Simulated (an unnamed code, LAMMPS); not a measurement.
# Relaxing a frame of liquid (K,Li)2CO3 from 900 K (96 atoms), part 3 of 3

Aim: bring a frame of liquid (K,Li)2CO3 from 900 K (96 atoms) to a nearby minimum of the energy and see what moves.

unnamed code; Kohn-Sham DFT, PBEsol, PAW (set soft_2), plane waves.

The cell: 16 C, 48 O, 12 K and 20 Li. The network of bonds at the start is that of the classical potential that made the cell. Only the Γ point is sampled, in a cell whose shortest periodic width is 11 Å.

So far, density (g/cm³): step 5 (structure statistics after relaxation) 1.94.

## 6. Single point at the relaxed geometry

The electronic structure is read at the final geometry, in a run of its own.

File input.yaml:

```yaml
crystal:
  lattice:
    - [11.03082, 0.0, 0.0]
    - [0.0, 11.03082, 0.0]
    - [0.0, 0.0, 11.03082]
  atoms:
    - { symbol: C, position: [0.64619, 0.61254, 0.62294] }
    - { symbol: O, position: [0.69903, 0.51231, 0.65932] }
    - { symbol: O, position: [0.58829, 0.61479, 0.5216] }
    - { symbol: O, position: [0.65358, 0.70721, 0.68941] }
    - { symbol: C, position: [0.56156, 0.17365, 0.19706] }
    - { symbol: O, position: [0.67338, 0.21155, 0.18323] }
    - { symbol: O, position: [0.47369, 0.23923, 0.15722] }
    - { symbol: O, position: [0.54145, 0.07169, 0.25089] }
    - { symbol: C, position: [0.46024, 0.44661, 0.82967] }
    - { symbol: O, position: [0.5494, 0.47901, 0.89984] }
    - { symbol: O, position: [0.48015, 0.37891, 0.7356] }
    - { symbol: O, position: [0.35221, 0.48283, 0.85544] }
    - { symbol: C, position: [0.81373, 0.26331, 0.81839] }
    - { symbol: O, position: [0.8075, 0.15117, 0.85093] }
    - { symbol: O, position: [0.79543, 0.34632, 0.89973] }
    - { symbol: O, position: [0.83435, 0.2917, 0.7061] }
    - { symbol: C, position: [0.98534, 0.61337, 0.13806] }
    - { symbol: O, position: [0.94092, 0.50506, 0.12455] }
    - { symbol: O, position: [0.91719, 0.70803, 0.14494] }
    - { symbol: O, position: [0.10252, 0.62423, 0.14612] }
    - { symbol: C, position: [0.15177, 0.23904, 0.62593] }
    - { symbol: O, position: [0.09821, 0.22208, 0.52137] }
    - { symbol: O, position: [0.19194, 0.34636, 0.6507] }
    - { symbol: O, position: [0.16037, 0.1498, 0.69922] }
    - { symbol: C, position: [0.89015, 0.64557, 0.83748] }
    - { symbol: O, position: [0.79977, 0.62776, 0.91059] }
    - { symbol: O, position: [0.94786, 0.5525, 0.79363] }
    - { symbol: O, position: [0.9237, 0.75392, 0.80945] }
    - { symbol: C, position: [0.84095, 0.39819, 0.4226] }
    - { symbol: O, position: [0.75045, 0.44054, 0.36313] }
    - { symbol: O, position: [0.9125, 0.4664, 0.48672] }
    - { symbol: O, position: [0.86069, 0.28179, 0.41834] }
    - { symbol: C, position: [0.5288, 0.20593, 0.55302] }
    - { symbol: O, position: [0.59766, 0.14027, 0.62063] }
    - { symbol: O, position: [0.41379, 0.19327, 0.55261] }
    - { symbol: O, position: [0.57962, 0.29356, 0.489] }
    - { symbol: C, position: [0.5401, 0.70706, 0.20233] }
    - { symbol: O, position: [0.48592, 0.62892, 0.27059] }
    - { symbol: O, position: [0.62709, 0.67196, 0.13155] }
    - { symbol: O, position: [0.50856, 0.82032, 0.20393] }
    - { symbol: C, position: [0.17352, 0.30196, 0.02079] }
    - { symbol: O, position: [0.16212, 0.31036, 0.13673] }
    - { symbol: O, position: [0.09266, 0.34461, 0.94642] }
    - { symbol: O, position: [0.26823, 0.2512, 0.9735] }
    - { symbol: C, position: [0.26321, 0.51026, 0.41735] }
    - { symbol: O, position: [0.17865, 0.44664, 0.36448] }
    - { symbol: O, position: [0.36481, 0.45689, 0.44437] }
    - { symbol: O, position: [0.2462, 0.62198, 0.4431] }
    - { symbol: C, position: [0.64657, 0.96217, 0.93167] }
    - { symbol: O, position: [0.70477, 0.89558, 0.00819] }
    - { symbol: O, position: [0.64675, 0.93668, 0.81778] }
    - { symbol: O, position: [0.58378, 0.05309, 0.9733] }
    - { symbol: C, position: [0.88458, 0.93246, 0.53743] }
    - { symbol: O, position: [0.9418, 0.03128, 0.50671] }
    - { symbol: O, position: [0.80487, 0.93995, 0.62335] }
    - { symbol: O, position: [0.90771, 0.83187, 0.48462] }
    - { symbol: C, position: [0.30531, 0.88368, 0.53517] }
    - { symbol: O, position: [0.35254, 0.88032, 0.64042] }
    - { symbol: O, position: [0.19078, 0.90578, 0.5201] }
    - { symbol: O, position: [0.3715, 0.86214, 0.43804] }
    - { symbol: C, position: [0.20147, 0.99822, 0.11092] }
    - { symbol: O, position: [0.26858, 0.02892, 0.20329] }
    - { symbol: O, position: [0.25078, 0.98798, 0.00499] }
    - { symbol: O, position: [0.08645, 0.98039, 0.1247] }
    - { symbol: K, position: [0.70903, 0.44975, 0.11765] }
    - { symbol: K, position: [0.04887, 0.10307, 0.90028] }
    - { symbol: K, position: [0.57477, 0.89538, 0.55974] }
    - { symbol: K, position: [0.39386, 0.08201, 0.77546] }
    - { symbol: K, position: [0.78096, 0.67424, 0.35957] }
    - { symbol: K, position: [0.53091, 0.71965, 0.89274] }
    - { symbol: K, position: [0.07744, 0.70578, 0.61443] }
    - { symbol: K, position: [0.00327, 0.1343, 0.29025] }
    - { symbol: K, position: [0.38638, 0.45836, 0.09864] }
    - { symbol: K, position: [0.31047, 0.23254, 0.34194] }
    - { symbol: K, position: [0.12106, 0.80642, 0.31435] }
    - { symbol: K, position: [0.09252, 0.79261, 0.97811] }
    - { symbol: Li, position: [0.86681, 0.46361, 0.66089] }
    - { symbol: Li, position: [0.10599, 0.04184, 0.5621] }
    [... 12 atom lines left out ...]
    - { symbol: Li, position: [0.77054, 0.73794, 0.04855] }
    - { symbol: Li, position: [0.90742, 0.19448, 0.56003] }
    - { symbol: Li, position: [0.69681, 0.26375, 0.35777] }
    - { symbol: Li, position: [0.59891, 0.95067, 0.13789] }
    - { symbol: Li, position: [0.70923, 0.49554, 0.83914] }
    - { symbol: Li, position: [0.54328, 0.46963, 0.43634] }
kpoints:
  mp_grid: { grid: [1, 1, 1] }
hamiltonian:
  xc: pbesol
scf:
  occupations: { method: fixed }
output:
  forces: true
  stress: true
  populations: true
  dos:
    method: { smearing: { sigma: 0.1 } }
    de: 0.1
    projected: { site_lists: { C: [C], K: [K], Li: [Li], O: [O] } }
  eigenvalues: true
  write_density: true
  write_potential: true
  volumetric_format: npy
  elf: true
```

Run with:

```
dft run input.yaml --threads 4 --pin off --max-ram 8192MiB --backend cpu --events-out ev --progress --plain --runs-dir out
```

Numbers of over 12 decimals in the logs are rounded to 6 here.

The log of the run:

```text
[...]
Crystal: 96 atoms, lattice volume = 1342.219 Å³
Basis set: ecut = 420 eV, 26145 PW (Γ), exchange–correlation on 150×150×150 points (8 copies of the dense FFT grid, shifted against one another)
Bands: 356, of which v1, the nominal top of the filled ones, is band 260 counted from 1 (259 counted from 0)
Symmetry: 1 space group operations
[...]
k-points: 1
[...]
SCF iter   1: F=—  HF=-53174.895507 eV  |F-HF|=—  |Δ(HF+E_count)|=         —  Δρ=8.44e-3  dr2=7.38e-1  ethr=1.77e-3  ⟨swp⟩=5.0  Hψ=1235  notcnv=0  defer=94
[...]
SCF iter  10: F=-53174.677009 eV  HF=-53174.677009 eV  |F-HF|=1.67e-9  |Δ(HF+E_count)|=   1.32e-7  Δρ=1.59e-6  dr2=3.34e-8  ethr=1.92e-11  ⟨swp⟩=23.0  Hψ=3226  notcnv=0
SCF 1 converged in 10 iterations: F = -53174.677009 eV  dr2 = 3.34e-8
[...]
WARN: The input density's exchange-correlation potential varies sharply where the density is thin. Do not read a vacuum level from v_tot or v_xc, or from such a field of the output density. On a cell that repeats whose density bears no net charge and no dipole along the vacuum's axis use v_es (v_loc + v_h of the components); [...]
SCF converged after 10 iterations
Free energy (F): -53174.677009 eV
[...]
Internal energy: -53174.677009 eV  (E = F + TS)
E sigma→0 (E₀):  -53174.677009 eV
Fermi energy:    2.450893 eV
[...]
--- Forces (eV/Å), atoms counted from 1 ---
  atom   1  C     -0.00923828    -0.00301397     0.00749516
  atom   2  O     -0.00204759     0.00284749    -0.00528574
  atom   3  O      0.00294636     0.00429736     0.00318393
  atom   4  O      0.00726843    -0.00153175    -0.00572043
  atom   5  C      0.00210623     0.00840513    -0.00697374
  atom   6  O     -0.00423423    -0.00227893     0.00092563
  atom   7  O      0.00081525    -0.00165236     0.00344440
  atom   8  O     -0.00310308    -0.00358887     0.00118817
  atom   9  C      0.00282117     0.01644677    -0.00000909
  atom  10  O     -0.00289817    -0.00279381    -0.00006561
  atom  11  O      0.00089706    -0.00605137    -0.00369913
  atom  12  O     -0.00318071    -0.00635268     0.00417691
  atom  13  C      0.01396035     0.00063973     0.00444502
  atom  14  O     -0.00209786     0.00510122    -0.00018761
[...]
atom  95  Li     0.00211781     0.00171780    -0.00097648
  atom  96  Li     0.00118043    -0.00035521     0.00217171
  max |Σ_I F_I| component: 1.28e-4 eV/Å
--- Stress (GPa, compression-positive) ---
       -0.958563       0.420108      -0.029283
        0.420105      -0.367681       0.186159
       -0.029284       0.186160      -1.472225
  P = ⅓ Tr σ = -0.9328 GPa (-9.328 kbar)
--- Band table (eV) ---
[...]
--- Löwdin populations: 96 sites ---
  site symbol       q [e]
     0      C      3.3261
     1      O      6.7000
     2      O      6.6258
[...]
95     Li      2.2394
  spilling = 0.008865 (of n_electrons = 520.000000)
```

Elapsed: 19 s, on 4 threads of Arm Neoverse V2, shared host; peak memory 1.6 GiB.

The program notes that the exchange-correlation potential is rough where the density is thin.

Read from the output:

* free energy: -53174.6770 eV
* free energy per atom: -553.9029 eV/atom
* SCF cycles: 10
* pressure: -0.9328 GPa
* r.m.s. force component: 0.00402 eV/Å
* longest force: 0.0227 eV/Å
* Fermi energy: 2.451 eV
* gap (highest filled to lowest empty level): 3.646 eV
* spilling of the projection: 0.008865

Löwdin charges by element and coordination (they lack the spilled electrons, 0.048 e an atom on average):

| element | coordination | atoms | mean charge (e) | spread | least | most |
| --- | --- | --- | --- | --- | --- | --- |
| C | all | 16 | 0.643 | 0.0176 | 0.613 | 0.674 |
| K | all | 12 | 0.850 | 0.0163 | 0.827 | 0.880 |
| K | 5 | 2 | 0.860 | 0.0089 | 0.851 | 0.869 |
| K | 6 | 4 | 0.858 | 0.0043 | 0.854 | 0.866 |
| K | 7 | 3 | 0.852 | 0.0218 | 0.827 | 0.880 |
| K | 8 | 3 | 0.831 | 0.0011 | 0.830 | 0.833 |
| Li | all | 20 | 0.765 | 0.0107 | 0.745 | 0.790 |
| Li | 3 | 5 | 0.771 | 0.0102 | 0.761 | 0.790 |
| Li | 4 | 15 | 0.763 | 0.0101 | 0.745 | 0.781 |
| O | all | 48 | -0.650 | 0.0244 | -0.705 | -0.602 |
| O | 3 | 6 | -0.636 | 0.0186 | -0.664 | -0.602 |
| O | 4 | 30 | -0.65 | 0.0254 | -0.7 | -0.609 |
| O | 5 | 8 | -0.655 | 0.0225 | -0.705 | -0.634 |
| O | 6 | 4 | -0.659 | 0.0184 | -0.684 | -0.638 |

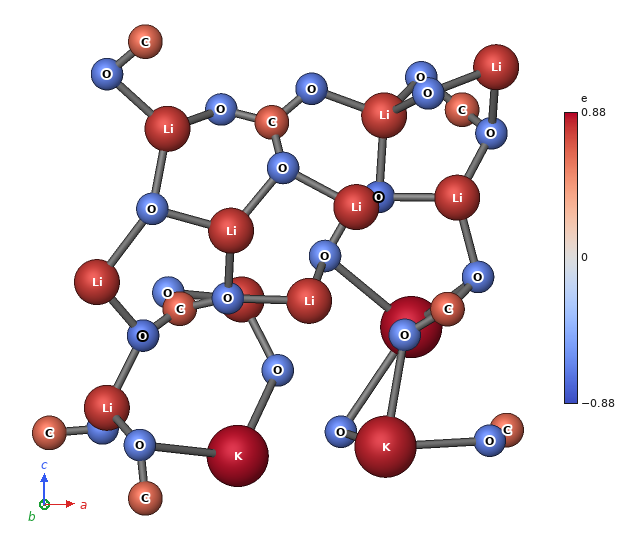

Atoms coloured by Löwdin charge. Drawn is a slice 4 Å thick, seen along the normal of the ac plane.

States in the cell by windows of 1 eV, zero at the Fermi level; the larger projections on atomic orbitals stand beside the total:

| from (eV) | to (eV) | total | O p | C p | O s |
| --- | --- | --- | --- | --- | --- |
| -10 | -9 | 0.0 | 0.0 | 0.0 | 0.0 |
| -9 | -8 | 8.7 | 4.8 | 0.1 | 2.3 |
| -8 | -7 | 23.4 | 13.0 | 0.3 | 6.6 |
| -7 | -6 | 55.4 | 35.4 | 11.7 | 6.1 |
| -6 | -5 | 40.5 | 25.3 | 10.2 | 3.9 |
| -5 | -4 | 0.0 | 0.0 | 0.0 | 0.0 |
| -4 | -3 | 5.3 | 4.8 | 0.0 | 0.0 |
| -3 | -2 | 72.3 | 68.8 | 0.2 | 0.2 |
| -2 | -1 | 54.6 | 53.1 | 0.1 | 0.1 |
| -1 | 0 | 27.2 | 26.7 | 0.0 | 0.0 |
| 0 | 1 | 0.7 | 0.6 | 0.0 | 0.0 |
| 1 | 3 | 0.0 | 0.0 | 0.0 | 0.0 |
| 3 | 4 | 2.0 | 0.0 | 0.0 | 0.3 |
| 4 | 5 | 16.2 | 3.7 | 4.9 | 0.6 |

With fixed occupations the program's Fermi level is the highest filled level; weight inside the gap is the broadening of levels at its edges.

Between -26 and -10 eV lie 168 more states.

The stored curve holds about 456 of the 520 electrons; the rest, give or take the few that broadening carries across the Fermi level, lie in deeper levels below its range.

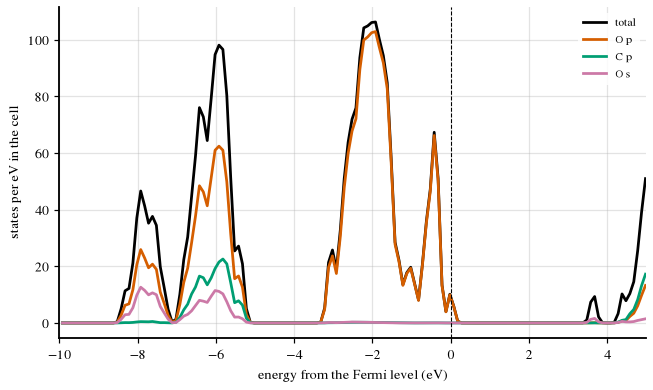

Total and projected density of states, with the broadening of the input.

The levels nearest the highest filled one (over half full), pooled over k-points and spins:

| level less the highest filled one (eV) | occupation |
| --- | --- |
| -0.409 | 2 |
| -0.371 | 2 |
| -0.364 | 2 |
| -0.320 | 2 |
| -0.313 | 2 |
| 0 | 2 |
| 3.65 | 0 |
| 4.40 | 0 |
| 4.62 | 0 |
| 4.77 | 0 |
| 4.84 | 0 |
| 4.87 | 0 |

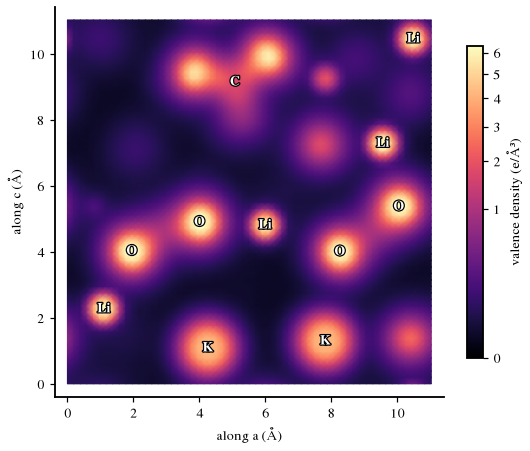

Valence density in the ac plane at fractional y = 0.455, with atoms of C and O and K and Li within 0.2 Å of it. It is the smooth field of the valence electrons, not physical close to the nuclei. The colour scale is stretched toward low values.

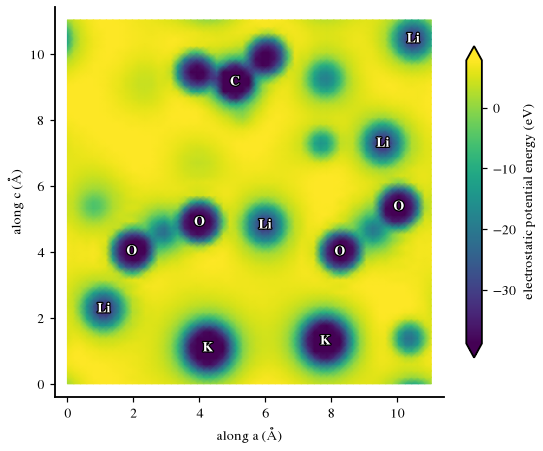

Electrostatic potential energy in the ac plane at fractional y = 0.455, with atoms of C and O and K and Li within 0.2 Å of it. With pseudopotentials it is smooth inside the atoms' cores, unlike the true potential.

Mean Löwdin charges: C +0.64, K +0.85, Li +0.77, O -0.65 e (they miss 0.89 % of the electrons, so they add up to more than the cell's charge).

The surroundings of O60, whose charge lies farthest from its element's mean, nearest first, numbered as they follow in the input and with coordinates relative to it.

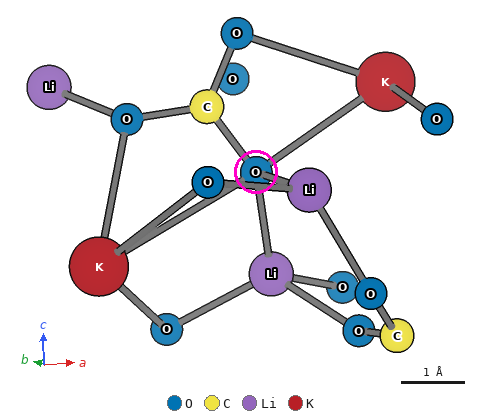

The atoms of the table, within 3.9 Å (arrows a, b, c point along x, y, z); some may hide others; the central atom is ringed.

| atom | x | y | z | distance (Å) | bonds | Löwdin charge (e) |
| --- | --- | --- | --- | --- | --- | --- |
| O60 | 0.00 | 0.00 | 0.00 | 0.00 | 5 | -0.70 |
| C57 | -0.73 | 0.24 | 1.07 | 1.32 | 3 | 0.66 |
| Li81 | 0.39 | 0.88 | -1.70 | 1.95 | 4 | 0.76 |
| Li82 | 0.44 | -1.93 | -0.19 | 1.99 | 3 | 0.76 |
| O59 | -1.99 | 0.48 | 0.91 | 2.24 | 4 | -0.68 |
| O58 | -0.21 | 0.20 | 2.23 | 2.25 | 3 | -0.60 |
| K67 | 2.24 | 0.37 | 1.34 | 2.64 | 7 | 0.85 |
| O48 | -1.38 | -2.65 | 0.06 | 2.99 | 4 | -0.61 |
| O40 | 1.51 | -0.46 | -2.58 | 3.03 | 3 | -0.66 |
| K75 | -2.76 | -0.61 | -1.36 | 3.14 | 8 | 0.83 |
| O62 | -1.14 | 1.84 | -2.59 | 3.37 | 6 | -0.67 |
| O38 | 1.26 | -2.57 | -1.85 | 3.41 | 3 | -0.63 |
| O8 | 1.87 | 2.31 | -2.06 | 3.62 | 4 | -0.64 |
| C37 | 1.86 | -1.71 | -2.60 | 3.63 | 3 | 0.64 |
| O3 | 2.39 | -2.73 | 0.92 | 3.74 | 4 | -0.63 |
| Li78 | -2.93 | 1.98 | 1.37 | 3.79 | 4 | 0.77 |
| O35 | 0.47 | 3.65 | 1.26 | 3.89 | 4 | -0.61 |

The column of bonds counts only the pairs O-Li within 2.27 Å, O-C within 1.73 Å, O-K within 3.38 Å; other neighbours, such as metal atoms beside each other in a compound, aren't counted, and periodic images can show an atom twice.

## 7. A changed input

The input is spoilt on purpose; the run shows how that looks.

File input.yaml:

```yaml
crystal:
  lattice:
    - [11.03082, 0.0, 0.0]
    - [0.0, 11.03082, 0.0]
    - [0.0, 0.0, 11.03082]
  atoms:
    [... the 96 atom lines of step 3 ...]
kpoints:
  mp_grid: { grid: [1, 1, 1] }
hamiltonian:
  xc: pbesol
scf:
  occupations: { method: fermi_dirac, width: 0.3 }
  n_extra_bands: 0
  max_iter: 60
output:
  forces: true
```

The log of the run:

```text
Error: inconsistent input (scf.n_extra_bands, scf.occupations.method): n_bands = 260 leaves no empty band above the 260 bands per channel that the deck's 520 electrons occupy, and the occupations search for the Fermi level (a smearing at a finite width, or tetrahedra): [...]
```

Run time: 0.08 s. Hardware: 4 threads; peak memory 0.083 GiB.

The input was rejected at the start.

The program's message: “Error: inconsistent input (scf.n_extra_bands, scf.occupations.method): n_bands = 260 leaves no empty band above the 260 bands per channel that the deck's 520 electrons occupy, and the occupations sear …”

The fault in the input: too few bands (scf.n_extra_bands = 0, scf.occupations.method = "fermi_dirac" and scf.occupations.width = 0.3). The fix is to take out scf.n_extra_bands.

## 8. Outcome

| Property | Result |
| --- | --- |
| energy change in the relaxation | -183.9 meV/atom |
| r.m.s. displacement | 0.625 Å |
| largest displacement | 1.218 Å |
| free energy per atom | -553.9029 eV/atom |
| pressure | -0.9328 GPa |
| r.m.s. force component | 0.00402 eV/Å |
| gap (highest filled to lowest empty level) | 3.646 eV |
| wall time of the 3 DFT runs | 7.1 min |

What this shows: Relaxation lowers the energy by 184 meV/atom and moves atoms by 0.62 Å r.m.s.; the r.m.s. force component goes from 2.2 to 0.0040 eV/Å, the pressure goes from 5.8 to -0.93 GPa, and the gap from 2.56 to 3.65 eV. By the final cutoffs 29 of 196 bonded pairs parted and 35 joined. First to last step the energy falls by 17.652 eV; the largest move, 1.22 Å, is that of O62, with 1 other atom within 2 % of it. The O-K bonds change most in mean length: from 2.951 Å (spread 0.239) to 2.859 Å (spread 0.193). Counting bonds as in the table, all C atoms have 3, 33 % of K atoms have 6, 75 % of Li atoms have 4 and 62 % of O atoms have 4 bonded neighbours. The highest filled and lowest empty levels differ by 3.65 eV (at Γ alone); a semilocal functional tends to put such gaps too low. In a disordered cell it changes from sample to sample and from frame to frame.

What to keep in mind: The starting topology of bonds comes from the classical model; in DFT 29 of its 196 bonded pairs passed out of the cutoffs and 35 came within them.

[Logs are printed without paths, hosts, clocks, repeated set-up lines and the standing remarks that a program may print on its own settings, such as how far it seeks lower states.]

[Hosts, paths, dates, database ids (printed as entryN), source tags and the programs' standing remarks are cut or masked in the printed files.]
